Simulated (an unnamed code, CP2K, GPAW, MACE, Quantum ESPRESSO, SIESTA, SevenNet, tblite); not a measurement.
**SIESTA runs on random rock-salt alloy of CaS and PbS (64 atoms)**

Aim: run random rock-salt alloy of CaS and PbS (64 atoms) in SIESTA and see how near its forces come to a plane-wave reference.

Method: the method is named at each step, in SIESTA 5.4.2.

## (1) Starting point

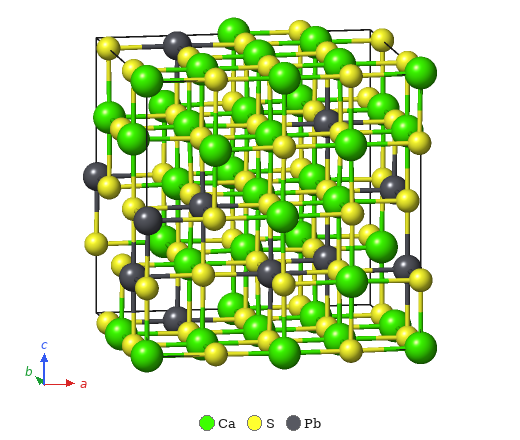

Start, viewed slightly off an axis; calcium green, sulfur yellow, lead dark grey. Some periodic images of atoms are drawn too.

The cell holds 64 atoms: 24 Ca, 32 S and 8 Pb. Cell: a = 11.503 Å, b = 11.503 Å, c = 11.503 Å, α = 90.0°, β = 90.0°, γ = 90.0°. It derives from CaS (rock-salt), repeated 2×2×2. Rock-salt CaS, 2 x 2 x 2 conventional cells, 8 of 32 Ca sites given to Pb at random (x = 0.250), lattice by Vegard's rule (a = 5.752 Å); not relaxed, displaced by a Gaussian of 0.02 Å. Then every atom was moved at random, 0.02 Å r.m.s. a Cartesian component.

The yardstick, on the same geometry:

* method: Kohn-Sham DFT, PBE, SSSP efficiency 1.3.0 pseudopotentials, plane waves (Quantum ESPRESSO 7.5); sssp-pbe-1.3.0-efficiency, cutoffs 45/360 Ry, Γ point
* r.m.s. force component: 0.2982 eV/Å
* longest force: 1.12 eV/Å
* pressure: 2.061 GPa
* gap (highest filled to lowest empty level): 1.903 eV
* time: 5.4 min on 4 MPI ranks of Arm Neoverse V2, shared host
* CPU time: 22 min

## (2) PBE, DZP, shift 0.01 Ry, mesh 300 Ry

Method: Kohn-Sham DFT, PBE, PseudoDojo 0.4.1 norm-conserving pseudopotentials (converted to PSML), numerical atomic orbitals (DZP), diagonalisation.

The .psml files are PseudoDojo norm-conserving potentials that we converted to this format, checked against plane waves on the same files for H, C, O, Si, Ge and Ca alone.

Contents of input.fdf:

```
SystemLabel cell
NumberOfAtoms 64
NumberOfSpecies 3
%block ChemicalSpeciesLabel
  1 20 Ca
  2 16 S
  3 82 Pb
%endblock ChemicalSpeciesLabel
LatticeConstant 1.0 Ang
%block LatticeVectors
  11.50300 0.00000 0.00000
  0.00000 11.50300 0.00000
  0.00000 0.00000 11.50300
%endblock LatticeVectors
PAO.BasisSize DZP
PAO.EnergyShift 0.01 Ry
XC.Functional GGA
XC.Authors PBE
MeshCutoff 300 Ry
%block kgrid_Monkhorst_Pack
  1 0 0 0.0
  0 1 0 0.0
  0 0 1 0.0
%endblock kgrid_Monkhorst_Pack
SolutionMethod diagon
OccupationFunction FD
ElectronicTemperature 580 K
SCF.Mixer.Method Pulay
SCF.Mixer.Weight 0.05
SCF.Mixer.History 8
SCF.Mix Hamiltonian
MaxSCFIterations 300
SCF.DM.Tolerance 1e-04
SCF.H.Tolerance 1.0e-3 eV
WriteForces T
Write.HirshfeldPop T
Write.VoronoiPop T
Write.DM F
Write.H F
XML.Write F
AtomicCoordinatesFormat Fractional
%block AtomicCoordinatesAndAtomicSpecies
  0.00158 0.00806 0.00216 1
  0.25291 0.00489 0.00109 2
  0.99820 0.25331 0.24927 3
  0.25199 0.25106 0.25080 2
  0.24725 0.99627 0.25193 1
  0.99989 0.99992 0.24963 2
  0.24738 0.24595 0.99999 1
  0.99800 0.24900 0.00108 2
  0.00367 0.99827 0.49561 3
  0.24532 0.99752 0.49532 2
  0.99657 0.24747 0.75295 1
  0.24546 0.25109 0.74767 2
  0.25016 0.99780 0.74444 1
  0.99538 0.00024 0.74873 2
  0.25205 0.24956 0.49954 3
  0.99874 0.25178 0.49803 2
  0.99795 0.49468 0.00387 1
  0.24737 0.50232 0.99785 2
  0.99498 0.74809 0.25021 1
  0.25347 0.74769 0.24836 2
  0.24917 0.49984 0.24997 1
  0.00420 0.50060 0.25211 2
  0.25056 0.75457 0.00339 3
  0.99901 0.75407 0.00143 2
  0.99509 0.49964 0.49815 3
  0.25579 0.50014 0.50292 2
  0.00190 0.74871 0.75088 1
  0.24811 0.75147 0.75019 2
  0.24728 0.49987 0.75183 1
  0.99971 0.49633 0.74813 2
  0.25167 0.75183 0.50181 1
  0.00143 0.75148 0.49571 2
  0.50284 0.00235 0.99901 1
  0.74525 0.00146 0.99966 2
  0.50015 0.24958 0.24780 3
  0.74825 0.25033 0.24797 2
  0.74814 0.00109 0.25207 1
  0.49993 0.99960 0.24894 2
  0.74997 0.24881 0.00267 1
  0.49258 0.24978 0.00026 2
  0.49485 0.99827 0.49574 1
  0.75051 0.00071 0.49860 2
  0.50001 0.24957 0.74831 1
  0.75572 0.25162 0.75084 2
  0.74514 0.00210 0.74937 1
  0.50143 0.00099 0.74841 2
  0.74684 0.25139 0.50157 1
  0.49525 0.24926 0.49847 2
  0.50237 0.50073 0.99974 1
  0.75118 0.49855 0.00296 2
  0.50197 0.74904 0.25490 1
  0.74793 0.74920 0.24701 2
  0.75084 0.49744 0.25114 3
  0.49482 0.49999 0.24874 2
  0.75562 0.74967 0.00195 1
  0.49982 0.75453 0.00090 2
[... 4 atom lines left out ...]
  0.75322 0.50250 0.74618 3
  0.49900 0.50226 0.74654 2
  0.75174 0.75396 0.50093 1
  0.49939 0.74707 0.50079 2
%endblock AtomicCoordinatesAndAtomicSpecies
```

On the command line:

```sh
> OMP_NUM_THREADS=1 siesta < input.fdf > output.txt
```

The program printed:

```text
Version         : 5.4.2
reinit: System Name:
reinit: System Label: cell
initatom: Reading input for the pseudopotentials and atomic orbitals ----------
Species number:   1 Atomic number:   20 Label: Ca
Species number:   2 Atomic number:   16 Label: S
Species number:   3 Atomic number:   82 Label: Pb
Ground state valence configuration (from tables):   4s02  4p00  3d00  4f00
Ground state valence configuration (from tables):   3s02  3p04  3d00  4f00
Ground state valence configuration (from tables):   6s02  6p02  6d00  5f00
---- Processing specs for species: Ca
GGA--PBE XC_GGA_X_PBE--XC_GGA_C_PBE pb
Semicore shell(s) with  8 electrons included in the valence for Ca
---- Processing specs for species: S
GGA--PBE XC_GGA_X_PBE--XC_GGA_C_PBE pb
---- Processing specs for species: Pb
GGA--PBE XC_GGA_X_PBE--XC_GGA_C_PBE pb
Semicore shell(s) with 10 electrons included in the valence for Pb
Semicore shell(s): 3s 3p
Fallback to non-perturbative polarization scheme for Ca
Please see the manual if this is not desired in principle
Semicore shell(s): 5d
Fallback to non-perturbative polarization scheme for Pb
Please see the manual if this is not desired in principle
S pseudopotential only contains V_ls up to l=2 -- lmxkb reset.
Pb pseudopotential only contains V_ls up to l=2 -- lmxkb reset.
Using PAO.SplitTailNorm
%block ChemicalSpeciesLabel
    1   20 Ca                      # Species index, atomic number, species label
    2   16 S                       # Species index, atomic number, species label
    3   82 Pb                      # Species index, atomic number, species label
%endblock ChemicalSpeciesLabel
%block PAO.Basis                 # Define Basis set
Ca                    4                    # Species label, number of l-shells
 n=3   0   1                         # n, l, Nzeta
   3.189
   1.000
 n=4   0   2                         # n, l, Nzeta
   8.412      6.393
   1.000      1.000
 n=3   1   1                         # n, l, Nzeta
   3.626
[...]
S                     2                    # Species label, number of l-shells
[...]
4.449      3.085
[...]
n=3   1   2 P   1                   # n, l, Nzeta, Polarization, NzetaPol
[...]
Pb                    4                    # Species label, number of l-shells
[...]
7.641      5.652
   1.000      1.000
 n=5   2   1                         # n, l, Nzeta
[...]
n=6   2   1                         # n, l, Nzeta
   7.641
   1.000
%endblock PAO.Basis
coor:   Atomic-coordinates input format  =     Fractional
siesta: System type = bulk
initatomlists: Number of atoms, orbitals, and projectors:     64   776  1152
siesta: ******************** Simulation parameters ****************************
Total number of electrons:   544.000000
Total ionic charge:   544.000000
 Kpoints in:            1 . Kpoints trimmed:            1
siesta: k-grid: Number of k-points = 1
siesta: k-points from Monkhorst-Pack grid
siesta: k-cutoff (effective) =     5.752 Ang
siesta: k-point supercell and displacements
siesta: k-grid:     1     0     0      0.000
siesta: k-grid:     0     1     0      0.000
siesta: k-grid:     0     0     1      0.000
                     ====================================
                        Single-point calculation
                     ====================================
outcell: Unit cell vectors (Ang):
       11.503000    0.000000    0.000000
        0.000000   11.503000    0.000000
        0.000000    0.000000   11.503000
outcell: Cell vector modules (Ang)   :   11.503000   11.503000   11.503000
outcell: Cell angles (23,13,12) (deg):     90.0000     90.0000     90.0000
outcell: Cell volume (Ang**3)        :   1522.0656
Gamma-point calculation with interaction between periodic images
Gamma-point calculation with interaction between periodic images
Some features might not work optimally:
Some features might not work optimally:
e.g. DM initialization from atomic data
e.g. DM initialization from atomic data
new_DM -- step:     1
Initializing Density Matrix...
Attempting to read DM from file... Failed...
DM filled with atomic data:
InitMesh: MESH = 120 x 120 x 120 = 1728000
InitMesh: Mesh cutoff (required, used) =   300.000   300.775 Ry
stepf: Fermi-Dirac step function
        iscf     Eharris(eV)        E_KS(eV)     FreeEng(eV)     dDmax    Ef(eV) dHmax(eV)
   scf:    1   -50204.818956   -50248.396940   -50248.396940  1.540428 -3.540354  5.929248
   scf:    2   -50254.830080   -50251.673221   -50251.673221  0.013032 -3.543417  5.197306
   scf:    3   -50268.817941   -50263.153051   -50263.153051  0.093551 -3.714135  1.817867
[...]
scf:   14   -50264.055169   -50264.055169   -50264.055169  0.000062 -3.624332  0.001126
   scf:   15   -50264.055169   -50264.055169   -50264.055169  0.000027 -3.624242  0.000923
SCF Convergence by DM+H criterion
max |DM_out - DM_in|         :     0.0000271962
max |H_out - H_in|      (eV) :     0.0009234868
SCF cycle converged after 15 iterations
Using DM_out to compute the final energy and forces
siesta: E_KS(eV) =           -50264.0552
siesta: E_KS - E_eggbox =    -50264.0552
siesta: Atomic forces (eV/Ang):
     1   -0.151516   -0.720566   -0.199008
     2   -0.157622    0.022573   -0.158865
     3    0.214060   -0.260198    0.395857
[...]
63    0.034667   -0.309319   -0.180876
    64    0.207615    0.275452    0.135798
----------------------------------------
   Tot    0.000552    0.000525    0.004951
----------------------------------------
   Max    0.811234
   Res    0.303805    sqrt( Sum f_i^2 / 3N )
----------------------------------------
   Max    0.811234    constrained
Stress tensor Voigt[x,y,z,yz,xz,xy] (kbar):      -60.06      -59.52      -59.77        0.09        0.07        0.06
(Free)E + p*V (eV/cell)   -50207.2623
Target enthalpy (eV/cell)   -50264.0552
siesta: Program's energy decomposition (eV):
siesta: Ebs     =    -10557.706085
siesta: Eions   =     73259.169401
siesta: Ena     =     14648.078590
siesta: Ekin    =     19466.462247
siesta: Enl     =       401.050408
siesta: DEna    =       401.382547
siesta: DUscf   =        14.056741
siesta: Ex      =    -11087.556853
siesta: Ec      =      -848.359449
siesta: Exc     =    -11935.916302
siesta: Eharris =    -50264.055169
siesta: Etot    =    -50264.055169
siesta: FreeEng =    -50264.055169
siesta: Final energy (eV):
siesta:  Band Struct. =  -10557.706085
siesta:       Kinetic =   19466.462247
siesta:       Hartree =    9575.442831
siesta:         Exch. =  -11087.556853
siesta:         Corr. =    -848.359449
siesta:   Exch.-corr. =  -11935.916302
siesta:  Ion-electron =  -39488.289897
siesta:       Ion-ion =  -27881.754049
siesta:         Total =  -50264.055169
siesta:         Fermi =      -3.624242
siesta: Stress tensor (static) (eV/Ang**3):
siesta:    -0.037486    0.000040    0.000045
siesta:     0.000040   -0.037147    0.000058
siesta:     0.000045    0.000058   -0.037306
siesta: Cell volume =       1522.065561 Ang**3
siesta: Pressure (static):
siesta:                Solid            Molecule  Units
siesta:           0.00040639          0.00032014  Ry/Bohr**3
siesta:           0.03731304          0.02939400  eV/Ang**3
siesta:          59.78207460         47.09438352  kBar
    Orbital volume contribution        =          49.416615 eV
    (Free)E + p_basis*V_orbitals       =      -50214.638554 eV
    (Free)Eharris+ p_basis*V_orbitals  =      -50214.638554 eV
Hirshfeld Atomic Populations:
Atom #   charge [q] valence [e]  Species
     1     0.257446    9.742554  Ca
     2    -0.267563    6.267563  S
     3     0.309335   13.690665  Pb
     4    -0.277210    6.277210  S
     5     0.240389    9.759611  Ca
     6    -0.251708    6.251708  S
     7     0.246993    9.753007  Ca
[...]
9     0.321582   13.678418  Pb
[...]
15     0.283327   13.716673  Pb
[...]
--------------------
 Total    -0.000018
Voronoi Atomic Populations:
Atom #   charge [q] valence [e]  Species
[...]
53     0.390816   13.609184  Pb
[...]
59     0.342644    9.657356  Ca
[...]
61     0.404391   13.595609  Pb
    62    -0.353425    6.353425  S
    63     0.334422    9.665578  Ca
    64    -0.355980    6.355980  S
--------------------
 Total    -0.000018
```

Banners, paths, timers and routine set-up lines are dropped from the logs unmarked, and long logs keep their key lines alone; longer cuts are marked.

Against the reference:

| Item | Value |
| --- | --- |
| r.m.s. force component | 0.3038 eV/Å |
| r.m.s. difference of force components | 124.2 meV/Å |
| longest difference of force vectors | 357.6 meV/Å |
| force difference over r.m.s. force | 41.65 % |
| slope of forces against the reference's | 0.9322 |
| correlation of force components | 0.915 |
| gap (highest filled to lowest empty level) | 2.117 eV |
| gap difference | 0.2148 eV |
| pressure | 5.978 GPa |
| pressure difference | 3.917 GPa |

This run lies far from the reference in forces at the same functional.

Length of the force difference by element (eV/Å):

| element | atoms | mean | most |
| --- | --- | --- | --- |
| Ca | 24 | 0.22 | 0.33 |
| Pb | 8 | 0.10 | 0.16 |
| S | 32 | 0.21 | 0.36 |

Levels nearest the highest filled one (eV from it): -1.48, -1.28, -1.24, -1.22, -1.22, -1.20, -1.19, -0.99, -0.41, -0.11, -0.05, 0.00, 2.12, 2.15, 2.20, 2.55, 3.04, 3.19, 3.23, 3.42, 3.55, 3.56, 3.62, 3.68.

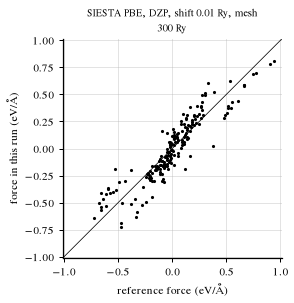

Force components against those of the reference; the line marks equality.

The surroundings of S48, which bears the longest force, nearest first, numbered as they follow in the input and with coordinates relative to it.

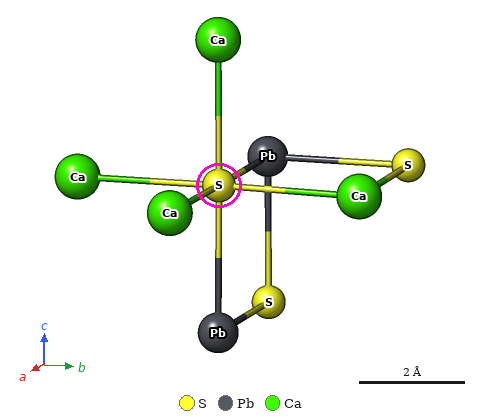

The atoms of the table, within 4.0 Å (arrows a, b, c point along x, y, z); some may hide others; the central atom is ringed.

| atom | x | y | z | distance (Å) | bonds | Hirshfeld charge (e) | Fx | Fy | Fz (eV/Å) |
| --- | --- | --- | --- | --- | --- | --- | --- | --- | --- |
| S48 | 0.00 | 0.00 | 0.00 | 0.00 | 6 | -0.25 | 0.81 | -0.03 | 0.44 |
| Pb15 | -2.80 | 0.00 | 0.01 | 2.80 | 6 | 0.28 | -0.51 | 0.28 | -0.12 |
| Ca43 | 0.05 | 0.00 | 2.87 | 2.87 | 6 | 0.26 | -0.10 | 0.28 | 0.08 |
| Ca57 | 0.06 | 2.88 | 0.00 | 2.88 | 6 | 0.24 | 0.14 | -0.15 | 0.01 |
| Pb35 | 0.06 | 0.00 | -2.88 | 2.88 | 6 | 0.32 | -0.22 | 0.05 | 0.05 |
| Ca41 | 0.00 | -2.89 | -0.03 | 2.89 | 6 | 0.26 | 0.32 | 0.18 | 0.16 |
| Ca47 | 2.89 | 0.02 | 0.04 | 2.89 | 6 | 0.23 | 0.30 | -0.07 | -0.28 |
| S26 | -2.75 | 2.89 | 0.05 | 3.99 | 6 | -0.27 | -0.19 | 0.37 | -0.19 |
| S4 | -2.80 | 0.02 | -2.85 | 3.99 | 6 | -0.28 | -0.23 | -0.14 | -0.46 |

Forces lie 42 % from the reference's.

## (3) PBE, SZP, shift 0.01 Ry, mesh 300 Ry

Method: Kohn-Sham DFT, PBE, PseudoDojo 0.4.1 norm-conserving pseudopotentials (converted to PSML), numerical atomic orbitals (SZP), diagonalisation.

Changes to input.fdf since step 2:

```diff
@@ -14,3 +14,3 @@
 %endblock LatticeVectors
-PAO.BasisSize DZP
+PAO.BasisSize SZP
 PAO.EnergyShift 0.01 Ry
```

The program printed:

```text
Version         : 5.4.2
reinit: System Name:
reinit: System Label: cell
initatom: Reading input for the pseudopotentials and atomic orbitals ----------
Species number:   1 Atomic number:   20 Label: Ca
Species number:   2 Atomic number:   16 Label: S
Species number:   3 Atomic number:   82 Label: Pb
Ground state valence configuration (from tables):   4s02  4p00  3d00  4f00
[... lines left out ...]
SCF Convergence by DM+H criterion
[... lines left out ...]
SCF cycle converged after 14 iterations
[... lines left out ...]
   Max    0.832044
[... lines left out ...]
   Max    0.832044    constrained
Stress tensor Voigt[x,y,z,yz,xz,xy] (kbar):      -66.62      -66.76      -66.95        0.03       -0.07        0.07
[... lines left out ...]
siesta: FreeEng =    -50255.309394
[... lines left out ...]
siesta:         Fermi =      -3.387354
[... lines left out ...]
siesta:          66.77685868         53.89504075  kBar
[... lines left out ...]
    (Free)Eharris+ p_basis*V_orbitals  =      -50214.396109 eV
Hirshfeld Atomic Populations:
Atom #   charge [q] valence [e]  Species
     1     0.285416    9.714584  Ca
     2    -0.289781    6.289781  S
     3     0.304509   13.695491  Pb
     4    -0.293080    6.293080  S
     5     0.270948    9.729052  Ca
     6    -0.270532    6.270532  S
     7     0.277488    9.722512  Ca
[...]
9     0.315306   13.684694  Pb
[...]
15     0.280581   13.719419  Pb
[...]
--------------------
 Total    -0.000020
Voronoi Atomic Populations:
Atom #   charge [q] valence [e]  Species
[...]
53     0.381271   13.618729  Pb
[...]
59     0.359317    9.640683  Ca
[...]
61     0.392086   13.607914  Pb
    62    -0.367053    6.367053  S
    63     0.356482    9.643518  Ca
    64    -0.368362    6.368362  S
--------------------
 Total    -0.000020
```

Compared with the plane-wave run:

- r.m.s. force component: 0.3083 eV/Å
- r.m.s. difference of force components: 128.8 meV/Å
- longest difference of force vectors: 376.2 meV/Å
- force difference over r.m.s. force: 43.21 %
- slope of forces against the reference's: 0.9409
- correlation of force components: 0.9103
- gap (highest filled to lowest empty level): 2.137 eV
- gap difference: 0.2344 eV
- pressure: 6.678 GPa
- pressure difference: 4.617 GPa

This is a coarse setting, run to see what it loses.

Against the first run (42 %), the force difference from the reference is 43 %, with 592 basis functions against 776.

(Continued in part 2 of 2.)

[Also dropped from logs without a mark: logging warnings of Python, and SIESTA's first energy breakdown and zero terms.]

[Logs are printed without paths, hosts, clocks, repeated set-up lines and the standing remarks that a program may print on its own settings, such as how far it seeks lower states.]

[Hosts, paths, dates, database ids (printed as entryN), source tags and the programs' standing remarks are cut or masked in the printed files.]
